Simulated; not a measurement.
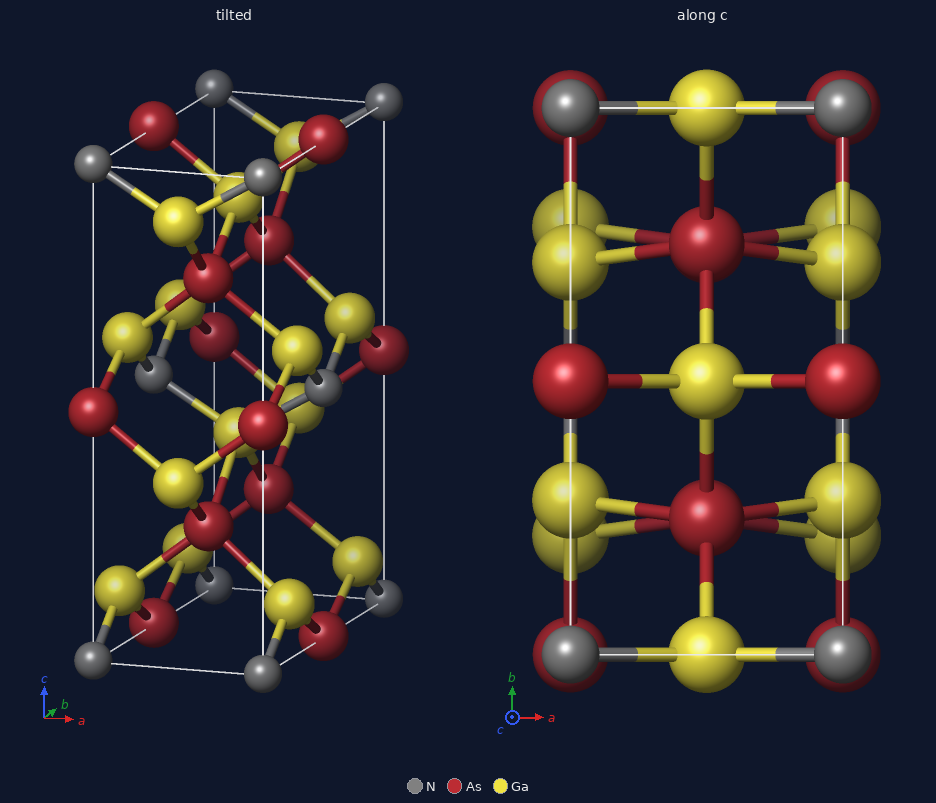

Drawn in the ball-and-stick manner and seen slightly off an axis and along the c axis. Thin lines show the conventional unit cell, with boundary atoms drawn in all their periodic places.

Ga$_{4}$As$_{3}$N, space group Amm2 (No. 38), a = 3.809 Å, b = 7.648 Å, c = 10.772 Å, α = 90.00°, β = 90.00°, γ = 90.00°. The cell started as a structure type filled with these elements by a generator (whether the compound takes this form wasn't checked). Earlier steps of the study, as a rule a relaxation of our own, may have changed the cell and positions, so they can lie some per cent off the listed ones. It went into a calculation with the program.

This one geometry was computed with an electronic-structure code (DFT, plane waves, PAW) at three levels of theory: PBE, PBE with spin-orbit coupling and r2SCAN. It was relaxed beforehand with r2SCAN.

Q: Which level gives the highest pressure at this volume, and what does that say about its equilibrium volume?

A: Highest: PBE (3.2 GPa) and PBE with spin-orbit coupling (3.2 GPa), which points to the largest equilibrium volume. Lowest, with the smallest volume: r2SCAN (0.0 GPa). Levels within 0.5 GPa of each other can't be told apart.

Q: How does the band gap change with the level of theory?

A: All levels give a metal, though semilocal functionals underestimate gaps and can close a small one.

Q: Collect the results in a table.

A:
| level | cutoff (eV) | k-mesh of the run's cell | gap (eV) | pressure (GPa) |
| --- | --- | --- | --- | --- |
| PBE | 420 | 6×4×4 | metal | 3.2 |
| PBE with spin-orbit coupling | 420 | 6×4×4 | metal | 3.2 |
| r2SCAN | 500 | 6×4×4 | metal | 0.0 |

Gaps are taken on the k-mesh, the band path or extra points of each run.

Time and hardware: 3 timed runs behind this (inputs of 8 atoms) needed 24 s to 1.8 min of wall time each, on 4 threads of Arm Neoverse V1. Of these: r2SCAN single point, 24 s; PBE band structure, 25 s. Launch command: `dft run input.yaml --threads 4 --pin off --max-ram 6451MiB --backend cpu --events-out ev --progress --plain --runs-dir out`. The times give a sense of scale, and aren't a controlled comparison. The hosts were shared, so the times are rough. The program was a development build.
